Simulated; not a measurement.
# C2H6ClNOW (SMILES C[N]=[W]([CH3])(=[O])[Cl]): what the fields show

```yaml
atoms:
  - { symbol: C, position_ang: [-2.0532, 0.6460, -0.6666] }
  - { symbol: N, position_ang: [-0.8784, 0.4109, 0.0909] }
  - { symbol: W, position_ang: [0.8132, 0.5765, 0.4666] }
  - { symbol: C, position_ang: [1.5416, -1.3925, 0.2456] }
  - { symbol: O, position_ang: [1.5619, 1.4766, -0.7681] }
  - { symbol: Cl, position_ang: [1.1271, 1.4099, 2.5746] }
  - { symbol: H, position_ang: [-2.5033, -0.3087, -0.9575] }
  - { symbol: H, position_ang: [-1.8408, 1.2215, -1.5744] }
  - { symbol: H, position_ang: [-2.7887, 1.1916, -0.0669] }
  - { symbol: H, position_ang: [1.3403, -1.8034, -0.7451] }
  - { symbol: H, position_ang: [2.6238, -1.3950, 0.4125] }
  - { symbol: H, position_ang: [1.0564, -2.0336, 0.9885] }
```

Geometry: PBE0-D4/def2-TZVP; core potentials replace the inner electrons of W.

These are results of RKS PBE0-D4/def2-TZVPP, not measurements.

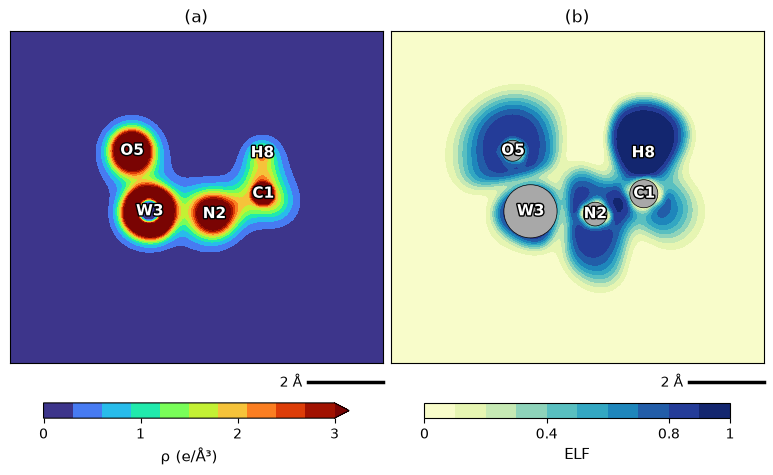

Figure 1. (a) electron density; (b) ELF on the plane of atoms C1, N2 and W3. Grey discs cover the atomic cores in the ELF map.

Question: Read the bonding off the picture.

Answer: The section cuts through C, N, W, O and H sites. C–N (1.42 Å): ρ at the midpoint is about 2 e/Å³; the ELF peaks at about 0.90 between the atoms: localised, covalent bonding. W–O (1.70 Å): the density is about 1.9 e/Å³ at the midpoint; the ELF peaks at about 0.80 in the valence shell of O, 0.5 Å from its nucleus, and drops to about 0.35 between the two atoms. W–N (1.74 Å): ρ at the midpoint is about 1.7 e/Å³; the ELF peaks at about 0.80 in the valence shell of N, 0.6 Å from its nucleus, and is about 0.35 at the midpoint. C–H (1.10 Å): ρ is about 2 e/Å³ halfway; the ELF climbs to about 1 towards the hydrogen, as it does in any bond to H (a covalent bond by its length).

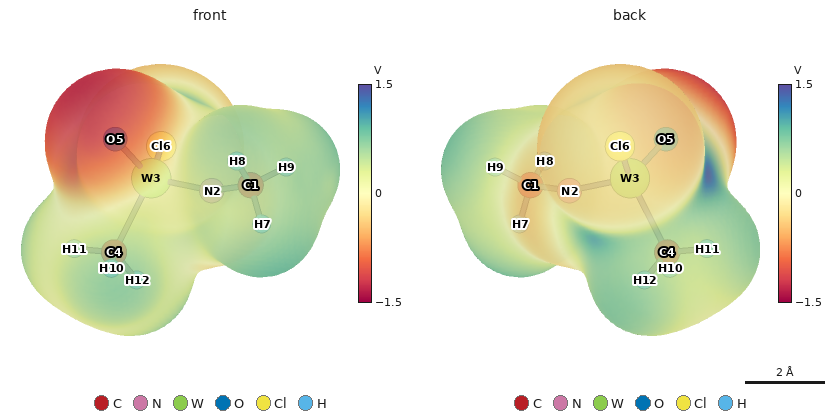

Figure 2. The molecular electrostatic potential painted on the density surface at 0.001 e/bohr³, seen from the front and from behind; red is negative and blue positive.

Question: Which sites attract a positive test charge, and which a negative one?

Answer: A positive charge is drawn to the negative regions and a negative charge to the positive ones. The most negative region (about −1.3 V, or −30 kcal/mol for a unit charge) lies over O5, the most positive (about +1.1 V, or +25 kcal/mol for a unit charge) over W3. O5 is a likely acceptor of a hydrogen bond.

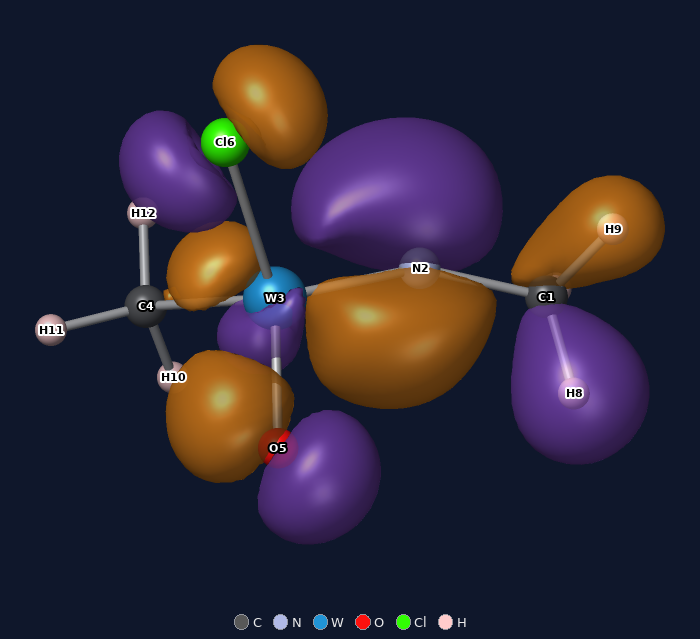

Figure 3. The HOMO at ±0.1 Å⁻³ᐟ² (orange and purple are the two phases), seen from one side.

Question: What is the character of this orbital?

Answer: It lies mainly on N2 (about 45 %), O5 (about 15 %), W3 (about 15 %), C1 (about 10 %) and Cl6 (about 10 %). Its energy is −7.72 eV.

The PBE0-D4/def2-TZVPP single point behind this (12 atoms in its input) needed 6.5 s on 4 threads of Arm Neoverse V2. Launch command: `dft run in.yaml --threads 4 --pin off --events-out ev --progress --plain --max-ram 11315MiB`. The host was shared, so the time is rough. The program was a development build.
